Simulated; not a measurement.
# Layer-resolved density of states of K/Ta(100)

The density of states of K/Ta(100), projected onto the atoms of each layer (PBEsol, 5 × 5 k-points in the plane). Symbols along the top name the layers, the dashed line is the Fermi level. The brightest or darkest 1 % of values share one colour.

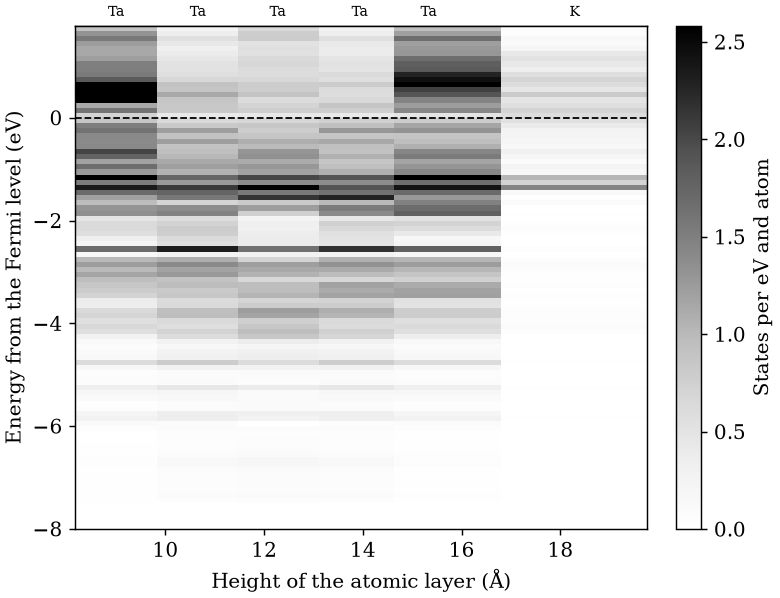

The filled K states in this window gather around −1.0 eV: 71 % of them lie within 0.75 eV of it. Within 1 eV of the Fermi level the Ta layer at 9.0 Å has the most states, 1.75 per eV and atom, and the K layer at 18.3 Å the fewest, 0.42. There is one K atom to 21.9 Å² of surface. K sits on the upper face alone, in hollows; whether it would rather sit elsewhere isn't told here. The lower face is bare. Only some of the empty bands were computed, so the map stops below the last of them and may lack states near its top. Spin–orbit coupling is left out.

Run time: 4.3 min on 4 threads of Arm Neoverse V1, shared host (relaxation of atoms and DOS, PBEsol, KTa10, 22 atoms, k-mesh 5×5×1, cutoff 420 eV).
